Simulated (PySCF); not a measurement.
Input file:

```
{"job": {"kind": "nmr", "xc": "PBE0", "basis": "pcSseg-1"}, "charge": 0, "multiplicity": 1}
C     -2.457707     0.561403    -0.337818
C     -1.768937    -0.683633     0.092268
S     -2.594307    -1.913517     0.772634
C     -0.295458    -0.774950    -0.034121
Si     0.463114    -0.165974     1.637376
S      2.584837    -0.432161     1.476589
C      2.871294     0.289083    -0.177108
S      2.027306    -0.530694    -1.553698
C      0.302011    -0.016904    -1.206876
F      0.278330     1.337978    -0.985228
H     -2.011686     1.431940     0.143676
H     -3.514736     0.510826    -0.090137
H     -2.357296     0.701289    -1.415348
H     -0.012921    -1.826225    -0.141256
H      0.139398     1.249078     1.796708
H      0.049373    -1.048315     2.707443
H      3.933569     0.180085    -0.378760
H      2.592008     1.339850    -0.170838
H     -0.237994    -0.199908    -2.142965
```

Command:

```sh
OMP_NUM_THREADS=1 python probes_run.py task.json out
```

Geometry: GFN2-xTB.

Theory: PBE0/pcSseg-1, SCF density, gas phase, non-relativistic (PySCF 2.14.0).

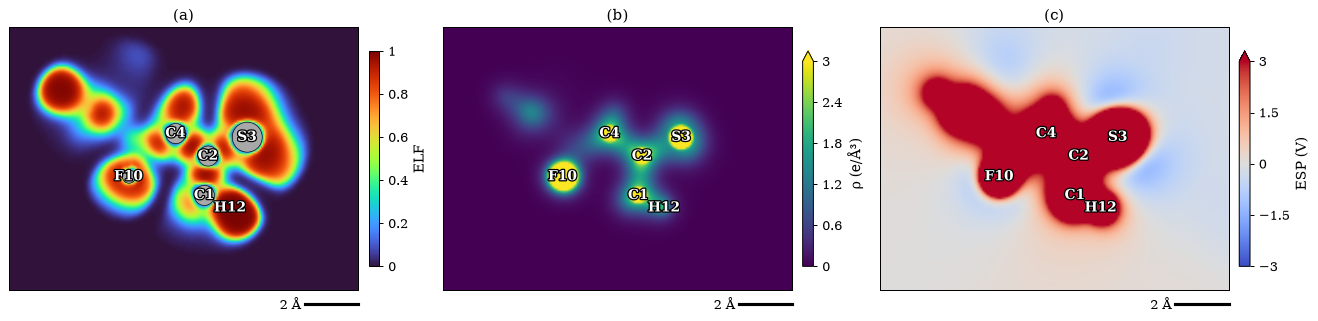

C₅H₉FS₃Si. (a) ELF; (b) electron density; (c) electrostatic potential on the plane of atoms S3, C2 and C4. Grey discs cover the atomic cores in the ELF map.

What does the map show?

Atoms in the plane: C, S, F and H.
C–C (1.48 Å): the density is about 1.8 e/Å³ at the midpoint; the ELF peaks at about 0.95 between the atoms; localised, covalent bonding.
C–S (1.63 Å): ρ at the midpoint is about 1.6 e/Å³; the ELF peaks at about 0.90 between the atoms; a covalent bond.
C–H (1.09 Å): ρ is about 2 e/Å³ halfway; the ELF climbs to about 1 towards the hydrogen, as it does in any bond to H (a covalent bond by its length).
The ELF also peaks beside F10 and S3, away from the bonds: lone-pair regions.
Outside the dense part of the molecule the potential is most negative (−1.2 V) near S3.

Run time: the PBE0/pcSseg-1 NMR shielding run behind this (19 atoms in its input) needed 2.4 min (wall time) on one thread of Arm Neoverse N1, with a peak memory of 1.1 GiB. The host was shared, so the time is rough.
